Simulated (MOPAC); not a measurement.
# PM6-D3 run of CH2AlNO (SMILES O=C=[N][AlH2])

We compute a geometry optimisation of CH2AlNO. 

The calculation is run with MOPAC 23.2.5.

10 further runs of the same task are left out: 1 that didn't finish, 9 set aside as unsound or not needed.

## 1. The molecule

CH2AlNO: 6 atoms, total charge 0, spin state singlet. As SMILES, `O=C=[N][AlH2]`. All atoms were displaced at random from a relaxed shape. The run starts from this shape.

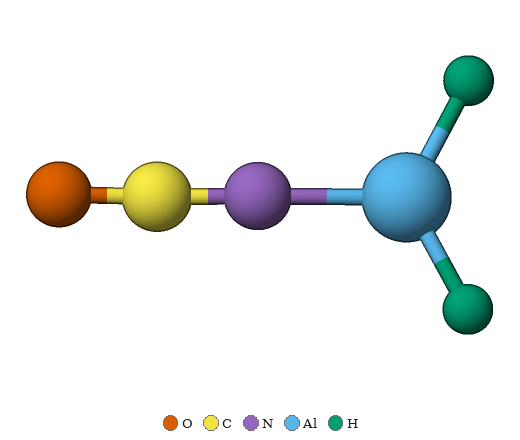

Viewed from a chosen angle; oxygen orange, carbon yellow, nitrogen purple, aluminium blue, hydrogen teal.

## 2. A structure relaxation at PM6-D3

Contents of ch2alno.mop:

```
PM6-D3 DISP GRADIENTS SINGLET BONDS EF GNORM=0.01 CYCLES=300 AUX(PRECISION=6) THREADS=1
optimise of CH2AlNO
O=C=[N][AlH2]
O 1.699107 1 -2.134023 1 0.964168 1
C 1.003034 1 -1.296346 1 0.563502 1
N 0.324626 1 -0.400737 1 0.158816 1
Al -0.719279 1 0.889832 1 -0.434260 1
H -1.263237 1 0.785569 1 -1.889190 1
H -1.021484 1 2.102552 1 0.582627 1
```

Started as:

```bash
$ mopac ch2alno.mop
```

ch2alno.out:

```text
MOPAC v23.2.5
PM6-D3 CALCULATION RESULTS
[...]
 *  GNORM      - EXIT WHEN GRADIENT NORM DROPS BELOW 0.010
[...]
           Empirical Formula: C H2 N O Al  =     6 atoms
      MOLECULAR POINT GROUP   :   C2v
[...]
 CYCLE:     1 TIME:   0.004 TIME LEFT:  2.00D  GRAD.:    78.695 HEAT:  25.07109
[...]
 CYCLE:    59 TIME:   0.004 TIME LEFT:  2.00D  GRAD.:     0.044 HEAT:  17.74918
[...]
     SCF FIELD WAS ACHIEVED
[...]
                              SUM =         17.74918 KCAL/MOL = FINAL HEAT OF FORMATION
          TOTAL ENERGY            =       -669.90022 EV
          ELECTRONIC ENERGY       =      -1618.95733 EV
          CORE-CORE REPULSION     =        949.05711 EV
          COSMO AREA              =        110.09 SQUARE ANGSTROMS
          COSMO VOLUME            =         95.67 CUBIC ANGSTROMS
          GRADIENT NORM           =          0.04399          =       0.01796 PER ATOM
          IONIZATION POTENTIAL    =         11.092891 EV
          HOMO LUMO ENERGIES (EV) =        -11.093  0.182
          NO. OF FILLED LEVELS    =         10
          MOLECULAR WEIGHT        =         71.0144         POINT GROUP:  Cs
[...]
                             CARTESIAN COORDINATES
   1    O        1.602170603    -1.847137274     1.245605130
   2    C        0.949964539    -1.198643384     0.511891303
   3    N        0.325997731    -0.677740249    -0.415283752
   4   Al       -0.652333071     0.819591942    -0.336369704
   5    H       -1.340492589     1.261053055    -1.663106814
   6    H       -0.726303050     1.542824278     1.047080307
           Empirical Formula: C H2 N O Al  =     6 atoms
      MOLECULAR POINT GROUP   :   Cs
[...]
              NET ATOMIC CHARGES AND DIPOLE CONTRIBUTIONS
  ATOM NO.   TYPE          CHARGE      No. of ELECS.   s-Pop       p-Pop       d-Pop
    1          O          -0.362560        6.3626     1.84605     4.51651
    2          C           0.566415        3.4336     1.07568     2.35790
    3          N          -0.575080        5.5751     1.68192     3.89316
    4         Al           0.515334        2.4847     1.01838     1.42989     0.03640
    5          H          -0.056565        1.0566     1.05656
    6          H          -0.087544        1.0875     1.08754
 DIPOLE           X         Y         Z       TOTAL
 POINT-CHG.    -2.051     2.865    -0.450     3.552
 HYBRID         0.486    -0.500     0.511     0.865
 SUM           -1.565     2.365     0.060     2.836
[...]
 * JOB ENDED NORMALLY *
[...]
```

Wall time 0.18 s (1 thread of Intel Xeon 6975P-C (Granite Rapids), shared host).

The path in brief:

| step | energy from the first frame kept (eV) | largest force (eV/Å) |
| --- | --- | --- |
| 0 | 0.0000 | 2.3584 |
| 3 | -0.0482 | 1.1608 |
| 6 | -0.0661 | 0.2476 |
| 9 | -0.0720 | 0.1649 |
| 12 | -0.0886 | 0.6429 |
| 15 | -0.0954 | 0.2459 |
| 18 | -0.1361 | 1.3198 |
| 21 | -0.2357 | 1.5117 |
| 24 | -0.2958 | 0.5040 |
| 27 | -0.3107 | 0.3304 |
| 30 | -0.3130 | 0.0583 |
| 33 | -0.3136 | 0.0645 |
| 36 | -0.3145 | 0.0607 |
| 39 | -0.3171 | 0.1135 |
| 42 | -0.3175 | 0.0311 |
| 45 | -0.3175 | 0.0019 |
| 48 | -0.3175 | 0.0013 |
| 51 | -0.3175 | 0.0012 |
| 54 | -0.3175 | 0.0012 |
| 57 | -0.3175 | 0.0012 |
| 58 | -0.3175 | 0.0013 |

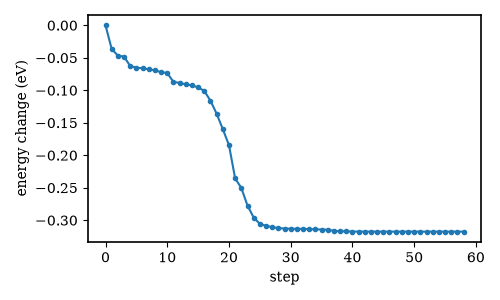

Energy along the run.

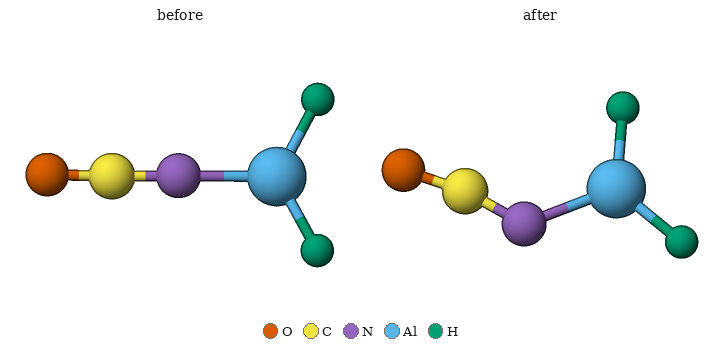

Before and after, at one scale.

After the run. Bond lengths: O1–C2 1.177 Å, C2–N3 1.233 Å, N3–Al4 1.790 Å, Al4–H5 1.558 Å, Al4–H6 1.563 Å. Angles: O1–C2–N3 169.2°, C2–N3–Al4 126.6°, N3–Al4–H5 116.1°, N3–Al4–H6 116.9°, H5–Al4–H6 127.0°.

## 3. Outcome

At PM6-D3:

| quantity | value |
| --- | --- |
| total energy at the end | -24.61838 Eh |
| dipole moment | 2.84 D |
| HOMO energy | -11.09 eV |
| LUMO energy | 0.18 eV |
| HOMO–LUMO gap | 11.28 eV |
| dispersion energy | -2.45 kJ/mol |
| heat of formation | 17.7 kcal/mol |

At the final geometry: Bond lengths: O1–C2 1.177 Å, C2–N3 1.233 Å, N3–Al4 1.790 Å, Al4–H5 1.558 Å, Al4–H6 1.563 Å. Angles: O1–C2–N3 169.2°, C2–N3–Al4 126.6°, N3–Al4–H5 116.1°, N3–Al4–H6 116.9°, H5–Al4–H6 127.0°. The optimisation took 58 steps and changed the energy by -0.318 eV.
